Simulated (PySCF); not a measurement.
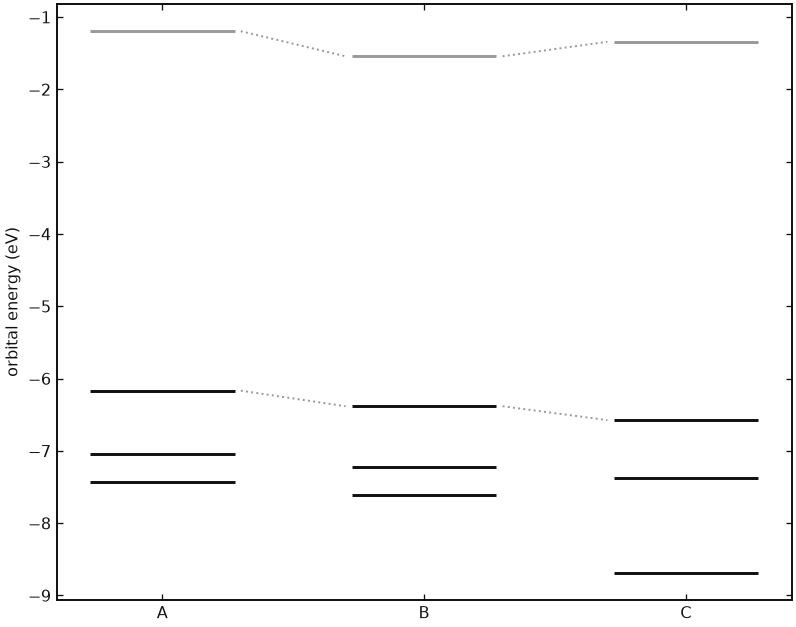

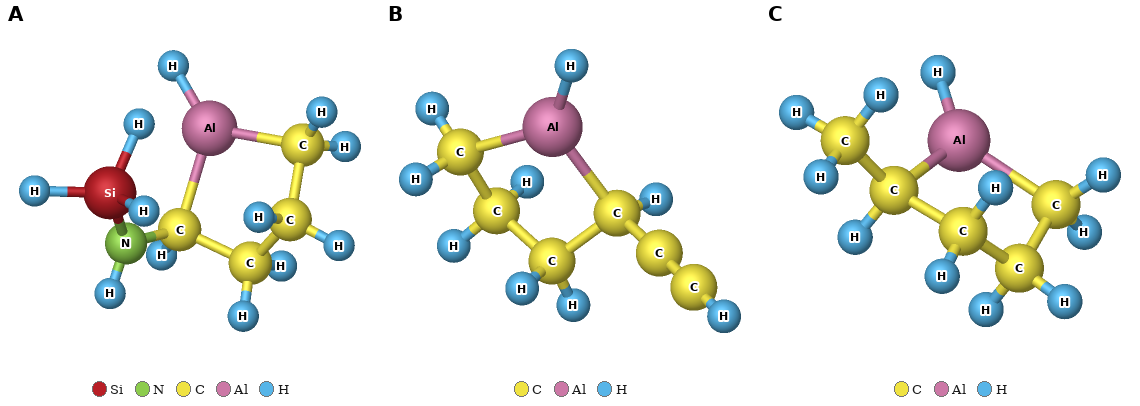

Related molecules: A is C₄H₁₂AlNSi, SMILES [SiH3]N[C@@H]1CC[CH2][AlH]1, singlet; B is C₆H₉Al, SMILES C#C[C@H]1CC[CH2][AlH]1, singlet; C is C₅H₁₁Al, SMILES C[C@@H]1CC[CH2][AlH]1, singlet. Frontier orbital energies, B3LYP/def2-SVPD, PySCF 2.14.0, at a GFN2-xTB geometry (no frequency check); drawn are at most three filled levels and, in grey, the LUMO with any level within 0.03 eV of it; dotted lines join the HOMOs and the LUMOs.

### What does the change do to the frontier levels?

From A to B the HOMO falls by 0.22 eV and the LUMO falls by 0.35 eV, so the separation goes from 4.97 to 4.84 eV. From A to C the HOMO falls by 0.41 eV and the LUMO falls by 0.15 eV, so the separation goes from 4.97 to 5.23 eV.

Limits of at least one run: one conformer of a flexible molecule; the tight-binding geometry is rougher than a DFT one and adds to the error.

Timing: 3 timed runs behind this (TDDFT B3LYP/def2-SVPD; inputs of 16 to 19 atoms) took 60 to 97 s of wall time each, on one thread of Arm Neoverse N1. The hosts were shared with other jobs, which can slow a run.
